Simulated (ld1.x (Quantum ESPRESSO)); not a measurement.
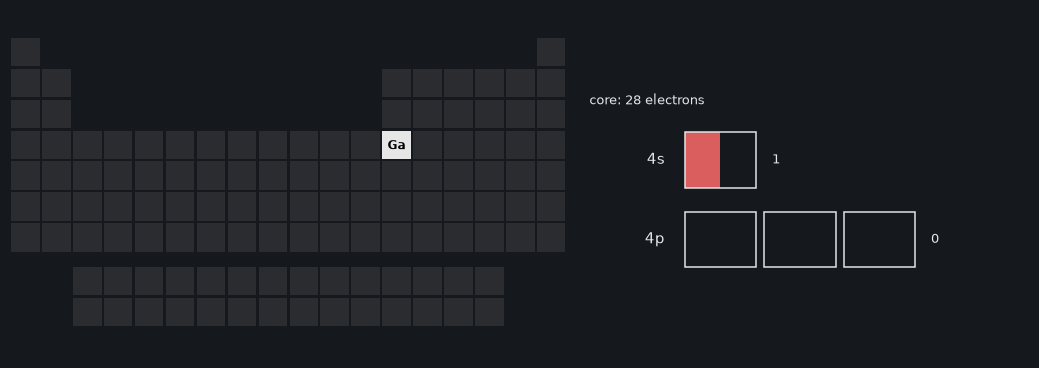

Left, the place of gallium in the periodic table; right, the valence shells of the reference configuration: a box for each of the 2l + 1 orbitals, shaded by the share of the shell that is filled, with the electron count at the right.

**Pseudopotential generation for Ga (part 1 of 2)**

Gallium (Ga, Z = 31), core [Ar] 3d10, reference valence 4s1 4p0 (an ion of charge +2), valence charge 3. Computed at this level: ultrasoft potential, PBE, scalar-relativistic, made with ld1.x (Quantum ESPRESSO) 7.5.

Input file:
```
 &input
   title='Ga', zed=31., rel=1, dft='PBE', iswitch=3,
   config='[Ar] 3d10 4s1 4p0 4d-2',
   nld=3, rlderiv=2.85, eminld=-4.0, emaxld=5.0, deld=0.02
 /
 &inputp
   pseudotype=3, tm=.true., lloc=-1, rcloc=1.15,
   nlcc=.true., new_core_ps=.true., rcore=1.55,
   file_pseudopw='Ga.UPF', file_wfcaegen='ae.wfc', file_wfcncgen='nc.wfc', file_beta='beta', file_chi='chi', file_wfcusgen='us.wfc'
 /
6
4S  1  0   1.00   0.00  1.80  1.90  0.0
4S  1  0   0.00  -0.30  1.80  1.90  0.0
4P  2  1   0.00   0.00  1.40  1.55  0.0
4P  2  1   0.00   0.30  1.40  1.55  0.0
4D  3  2  -2.00  -0.10  1.50  2.60  0.0
4D  3  2  -2.00   2.20  1.50  2.60  0.0
 &test
   configts(1)='4s1 4p0'
 /
```

Input of the test run:
```
 &input
   title='Ga', zed=31., rel=1, dft='PBE', iswitch=2,
   config='[Ar] 3d10 4s1 4p0 4d-2'
 /
 &test
   file_pseudo='Ga.UPF', nconf=8,
   configts(1)='4s1 4p0',
   configts(2)='4s2 4p1',
   configts(3)='4s2 4p0',
   configts(4)='4s2 4p0.5',
   configts(5)='4s1 4p1',
   configts(6)='4s2 4p1.3',
   configts(7)='4s0 4p3',
   configts(8)='4s1 4p2'
 /
```

Launched with:
```bash
ld1.x < Ga.in > Ga.out
```

The program's output:
```
     Program LD1 v.7.5
     --------------------------- All-electron run ----------------------------

     Ga
     scalar relativistic calculation

     atomic number is 31.00
     dft =PBE   lsd =0 sic =0 latt =0  beta=0.20 tr2=1.0E-14
     Exchange-correlation= PBE
                           (   1   4   3   4   0   0   0)
     mesh =1205 r(mesh) = 101.09016 a.u. xmin = -7.00 dx = 0.01250
     1 Ry =  13.60569312 eV, c = 137.03599908

     n l     nl                  e(Ry)          e(Ha)          e(eV)
     1 0     1S 1( 2.00)      -753.4000      -376.7000    -10250.5296
     2 0     2S 1( 2.00)       -94.2652       -47.1326     -1282.5437
     2 1     2P 1( 6.00)       -82.2514       -41.1257     -1119.0870
     3 0     3S 1( 2.00)       -12.3815        -6.1907      -168.4586
     3 1     3P 1( 6.00)        -8.7607        -4.3804      -119.1957
     3 2     3D 1(10.00)        -2.8927        -1.4464       -39.3577
     4 0     4S 1( 1.00)        -1.9161        -0.9580       -26.0693
     4 1     4P 1( 0.00)        -1.3038        -0.6519       -17.7387

     final scf error:  4.6E-15 reached in  28 iterations

     Etot =   -3885.908206 Ry,   -1942.954103 Ha,  -52870.474560 eV

     Ekin =    3952.057652 Ry,    1976.028826 Ha,   53770.483615 eV
     Encl =   -9321.864574 Ry,   -4660.932287 Ha, -126830.428733 eV
     Eh   =    1633.918007 Ry,     816.959004 Ha,   22230.586997 eV
     Exc  =    -150.019291 Ry,     -75.009646 Ha,   -2041.116438 eV

     normalization and overlap integrals

     s(1S/1S) =  1.000000  <r> =   0.0486  <r2> =    0.0032  r(max) =   0.0319
     s(2S/2S) =  1.000000  <r> =   0.2178  <r2> =    0.0560  r(max) =   0.1833
     s(2P/2P) =  1.000000  <r> =   0.1907  <r2> =    0.0446  r(max) =   0.1464
     s(3S/3S) =  1.000000  <r> =   0.6519  <r2> =    0.4908  r(max) =   0.5647
     s(3P/3P) =  1.000000  <r> =   0.6791  <r2> =    0.5439  r(max) =   0.5647
     s(3D/3D) =  1.000000  <r> =   0.7980  <r2> =    0.8242  r(max) =   0.5305
     s(4S/4S) =  1.000000  <r> =   2.0767  <r2> =    4.9124  r(max) =   1.7834
     s(4P/4P) =  1.000000  <r> =   2.5182  <r2> =    7.2622  r(max) =   2.1244

     ------------------------ End of All-electron run ------------------------

     --------------------- Generating US pseudopotential ---------------------

      Generating local potential from pseudized AE potential:
      Matching radius rcloc =   1.1500

      Local pseudo, rcloc= 1.151 Estimated cut-off energy=    17.92 Ry

      Computing core charge for nlcc:

       r > 1.55 : true rho core
      Core charge pseudized with two Bessel functions
      Integrated core pseudo-charge :   7.49

      Wfc   4S  rcut= 1.806  Using Troullier-Martins method
      Wfc-us  4S rcutus= 1.898  Estimated cut-off energy=    12.62 Ry

      Wfc   4S  rcut= 1.806  Using Troullier-Martins method
      Wfc-us  4S rcutus= 1.898  Estimated cut-off energy=    15.80 Ry

      Wfc   4P  rcut= 1.406  Using Troullier-Martins method
      Wfc-us  4P rcutus= 1.554  Estimated cut-off energy=    28.82 Ry

      Wfc   4P  rcut= 1.406  Using Troullier-Martins method
      Wfc-us  4P rcutus= 1.554  Estimated cut-off energy=    30.68 Ry

      Wfc   4D  rcut= 1.516  Using Troullier-Martins method
      Wfc-us  4D rcutus= 2.627  Estimated cut-off energy=    16.19 Ry

      Wfc   4D  rcut= 1.516  Using Troullier-Martins method
      Wfc-us  4D rcutus= 2.627  Estimated cut-off energy=    25.09 Ry

     ------------------- End of pseudopotential generation -------------------

     --------------------------- All-electron run ----------------------------

     Ga
     scalar relativistic calculation

     atomic number is 31.00
     dft =PBE   lsd =0 sic =0 latt =0  beta=0.20 tr2=1.0E-14
     Exchange-correlation= PBE
                           (   1   4   3   4   0   0   0)
     mesh =1205 r(mesh) = 101.09016 a.u. xmin = -7.00 dx = 0.01250
     1 Ry =  13.60569312 eV, c = 137.03599908

     n l     nl                  e(Ry)          e(Ha)          e(eV)
     1 0     1S 1( 2.00)      -753.4000      -376.7000    -10250.5296
     2 0     2S 1( 2.00)       -94.2652       -47.1326     -1282.5437
     2 1     2P 1( 6.00)       -82.2514       -41.1257     -1119.0870
     3 0     3S 1( 2.00)       -12.3815        -6.1907      -168.4586
     3 1     3P 1( 6.00)        -8.7607        -4.3804      -119.1957
     3 2     3D 1(10.00)        -2.8927        -1.4464       -39.3577
     4 0     4S 1( 1.00)        -1.9161        -0.9580       -26.0693
     4 1     4P 1( 0.00)        -1.3038        -0.6519       -17.7387

     final scf error:  4.6E-15 reached in  28 iterations

     Etot =   -3885.908206 Ry,   -1942.954103 Ha,  -52870.474560 eV

     Ekin =    3952.057652 Ry,    1976.028826 Ha,   53770.483615 eV
     Encl =   -9321.864574 Ry,   -4660.932287 Ha, -126830.428733 eV
     Eh   =    1633.918007 Ry,     816.959004 Ha,   22230.586997 eV
     Exc  =    -150.019291 Ry,     -75.009646 Ha,   -2041.116438 eV

     normalization and overlap integrals

     s(1S/1S) =  1.000000  <r> =   0.0486  <r2> =    0.0032  r(max) =   0.0319
     s(2S/2S) =  1.000000  <r> =   0.2178  <r2> =    0.0560  r(max) =   0.1833
     s(2P/2P) =  1.000000  <r> =   0.1907  <r2> =    0.0446  r(max) =   0.1464
     s(3S/3S) =  1.000000  <r> =   0.6519  <r2> =    0.4908  r(max) =   0.5647
     s(3P/3P) =  1.000000  <r> =   0.6791  <r2> =    0.5439  r(max) =   0.5647
     s(3D/3D) =  1.000000  <r> =   0.7980  <r2> =    0.8242  r(max) =   0.5305
     s(4S/4S) =  1.000000  <r> =   2.0767  <r2> =    4.9124  r(max) =   1.7834
     s(4P/4P) =  1.000000  <r> =   2.5182  <r2> =    7.2622  r(max) =   2.1244

     ------------------------ End of All-electron run ------------------------

     Computing logarithmic derivative in   2.84990
     Computing logarithmic derivative in   2.84990
     Computing the partial wave expansion
     R is outside the sphere for l=    0 j= 0.00
     R is outside the sphere for l=    0 j= 0.00
     R is outside the sphere for l=    1 j= 0.00
     R is outside the sphere for l=    1 j= 0.00
     R is outside the sphere for l=    2 j= 0.00
     R is outside the sphere for l=    2 j= 0.00

     ---------------------- Testing the pseudopotential ----------------------

     Ga
     scalar relativistic calculation

     atomic number is 31.00   valence charge is  3.00
     dft =PBE   lsd =0 sic =0 latt =0  beta=0.20 tr2=1.0E-14
     mesh =1205 r(mesh) = 101.09016 xmin = -7.00 dx = 0.01250

     n l     nl             e AE (Ry)        e PS (Ry)    De AE-PS (Ry)
     1 0     4S   1( 1.00)       -1.91606       -1.91606        0.00000
     2 1     4P   1( 0.00)       -1.30377       -1.30377       -0.00000

     eps = 4.3E-17  iter =  3

     Etot =   -3885.908206 Ry,   -1942.954103 Ha,  -52870.474560 eV
     Etotps =   -12.985896 Ry,      -6.492948 Ha,    -176.682117 eV

     Ekin =       0.588877 Ry,       0.294438 Ha,       8.012075 eV
     Encl =      -3.503983 Ry,      -1.751991 Ha,     -47.674116 eV
     Ehrt =       0.432482 Ry,       0.216241 Ha,       5.884213 eV
     Ecxc =     -11.371253 Ry,      -5.685627 Ha,    -154.713780 eV
     (Ecc =     -10.676486 Ry,      -5.338243 Ha,    -145.260994 eV)
     Epseu=       0.867982 Ry,       0.433991 Ha,      11.809492 eV

     ---------------------- End of pseudopotential test ----------------------
```

Output of the test run (extracts):
```
     ---------------------- Testing the pseudopotential ----------------------

     Ga
     scalar relativistic calculation

     atomic number is 31.00   valence charge is  3.00
     dft =PBE   lsd =0 sic =0 latt =0  beta=0.20 tr2=1.0E-14
     mesh =1205 r(mesh) = 101.09016 xmin = -7.00 dx = 0.01250

     n l     nl             e AE (Ry)        e PS (Ry)    De AE-PS (Ry)
     1 0     4S   1( 1.00)       -1.91606       -1.91606        0.00000
     2 1     4P   1( 0.00)       -1.30377       -1.30377       -0.00000

     eps = 4.3E-17  iter =  3

     Etot =   -3885.908206 Ry,   -1942.954103 Ha,  -52870.474558 eV
     Etotps =   -12.985896 Ry,      -6.492948 Ha,    -176.682117 eV

     Ekin =       0.588877 Ry,       0.294438 Ha,       8.012075 eV
     Encl =      -3.503983 Ry,      -1.751991 Ha,     -47.674116 eV
     Ehrt =       0.432482 Ry,       0.216241 Ha,       5.884213 eV
     Ecxc =     -11.371253 Ry,      -5.685627 Ha,    -154.713780 eV
     (Ecc =     -10.676486 Ry,      -5.338243 Ha,    -145.260994 eV)
     Epseu=       0.867982 Ry,       0.433991 Ha,      11.809492 eV

     ---------------------- End of pseudopotential test ----------------------

     ---------------------- Testing the pseudopotential ----------------------

     Ga
     scalar relativistic calculation

     atomic number is 31.00   valence charge is  3.00
     dft =PBE   lsd =0 sic =0 latt =0  beta=0.20 tr2=1.0E-14
     mesh =1205 r(mesh) = 101.09016 xmin = -7.00 dx = 0.01250

     n l     nl             e AE (Ry)        e PS (Ry)    De AE-PS (Ry)
     1 0     4S   1( 2.00)       -0.65769       -0.68247        0.02478  !
     2 1     4P   1( 1.00)       -0.18956       -0.21657        0.02701  !

     eps = 2.2E-03  iter =201

     Etot =   -3887.879138 Ry,   -1943.939569 Ha,  -52897.290452 eV
     Etotps =   -15.066181 Ry,      -7.533091 Ha,    -204.985839 eV
     dEtot_ae =      -1.970932 Ry
     dEtot_ps =      -2.080285 Ry,   Delta E=       0.109353 Ry

     Ekin =       1.273271 Ry,       0.636636 Ha,      17.323738 eV
     Encl =      -8.557722 Ry,      -4.278861 Ha,    -116.433736 eV
     Ehrt =       3.049596 Ry,       1.524798 Ha,      41.491866 eV
     Ecxc =     -12.407337 Ry,      -6.203668 Ha,    -168.810416 eV
     (Ecc =     -10.676486 Ry,      -5.338243 Ha,    -145.260994 eV)
     Epseu=       1.576010 Ry,       0.788005 Ha,      21.442708 eV

     ---------------------- End of pseudopotential test ----------------------

     ---------------------- Testing the pseudopotential ----------------------

     Ga
     scalar relativistic calculation

     atomic number is 31.00   valence charge is  3.00
     dft =PBE   lsd =0 sic =0 latt =0  beta=0.20 tr2=1.0E-14
     mesh =1205 r(mesh) = 101.09016 xmin = -7.00 dx = 0.01250

     n l     nl             e AE (Ry)        e PS (Ry)    De AE-PS (Ry)
     1 0     4S   1( 2.00)       -1.20034       -1.18852       -0.01182  !
     2 1     4P   1( 0.00)       -0.66647       -0.65996       -0.00652  !

     eps = 6.7E-15  iter = 10

     Etot =   -3887.461073 Ry,   -1943.730537 Ha,  -52891.602393 eV
     Etotps =   -14.532018 Ry,      -7.266009 Ha,    -197.718182 eV
     dEtot_ae =      -1.552867 Ry
     dEtot_ps =      -1.546122 Ry,   Delta E=      -0.006745 Ry

     Ekin =       0.981608 Ry,       0.490804 Ha,      13.355451 eV
     Encl =      -6.570680 Ry,      -3.285340 Ha,     -89.398653 eV
     Ehrt =       1.616256 Ry,       0.808128 Ha,      21.990281 eV
     Ecxc =     -12.016487 Ry,      -6.008244 Ha,    -163.492641 eV
     (Ecc =     -10.676486 Ry,      -5.338243 Ha,    -145.260994 eV)
     Epseu=       1.457286 Ry,       0.728643 Ha,      19.827380 eV

     ---------------------- End of pseudopotential test ----------------------

     ---------------------- Testing the pseudopotential ----------------------

     Ga
     scalar relativistic calculation

     atomic number is 31.00   valence charge is  3.00
     dft =PBE   lsd =0 sic =0 latt =0  beta=0.20 tr2=1.0E-14
     mesh =1205 r(mesh) = 101.09016 xmin = -7.00 dx = 0.01250

     n l     nl             e AE (Ry)        e PS (Ry)    De AE-PS (Ry)
     1 0     4S   1( 2.00)       -0.91338       -0.90205       -0.01133  !
     2 1     4P   1( 0.50)       -0.41320       -0.40826       -0.00494

     eps = 7.4E-15  iter = 13

     Etot =   -3887.729917 Ry,   -1943.864958 Ha,  -52895.260192 eV
     Etotps =   -14.797980 Ry,      -7.398990 Ha,    -201.336776 eV
     dEtot_ae =      -1.821710 Ry
     dEtot_ps =      -1.812084 Ry,   Delta E=      -0.009626 Ry

     Ekin =       1.216983 Ry,       0.608491 Ha,      16.557897 eV
     Encl =      -7.626103 Ry,      -3.813052 Ha,    -103.758418 eV
     Ehrt =       2.303419 Ry,       1.151709 Ha,      31.339610 eV
     Ecxc =     -12.221126 Ry,      -6.110563 Ha,    -166.276887 eV
     (Ecc =     -10.676486 Ry,      -5.338243 Ha,    -145.260994 eV)
     Epseu=       1.528847 Ry,       0.764423 Ha,      20.801022 eV

     ---------------------- End of pseudopotential test ----------------------

     ---------------------- Testing the pseudopotential ----------------------

     Ga
     scalar relativistic calculation

     atomic number is 31.00   valence charge is  3.00
     dft =PBE   lsd =0 sic =0 latt =0  beta=0.20 tr2=1.0E-14
     mesh =1205 r(mesh) = 101.09016 xmin = -7.00 dx = 0.01250

     n l     nl             e AE (Ry)        e PS (Ry)    De AE-PS (Ry)
     1 0     4S   1( 1.00)       -1.28054       -1.27344       -0.00709  !
     2 1     4P   1( 1.00)       -0.73071       -0.72675       -0.00396

     eps = 5.7E-15  iter =  9

     Etot =   -3886.919219 Ry,   -1943.459609 Ha,  -52884.230082 eV
     Etotps =   -13.994319 Ry,      -6.997159 Ha,    -190.402405 eV
     dEtot_ae =      -1.011012 Ry
     dEtot_ps =      -1.008423 Ry,   Delta E=      -0.002590 Ry

     Ekin =       1.248574 Ry,       0.624287 Ha,      16.987715 eV
     Encl =      -6.034331 Ry,      -3.017166 Ha,     -82.101258 eV
     Ehrt =       1.448488 Ry,       0.724244 Ha,      19.707683 eV
     Ecxc =     -11.851228 Ry,      -5.925614 Ha,    -161.244173 eV
     (Ecc =     -10.676486 Ry,      -5.338243 Ha,    -145.260994 eV)
     Epseu=       1.194179 Ry,       0.597089 Ha,      16.247629 eV

     ---------------------- End of pseudopotential test ----------------------
```

(Continued in part 2.) Outcome of the run: generated, with a ghost state.

Timing: the calculation behind this took 2.6 s of wall time on one thread (processor not recorded).
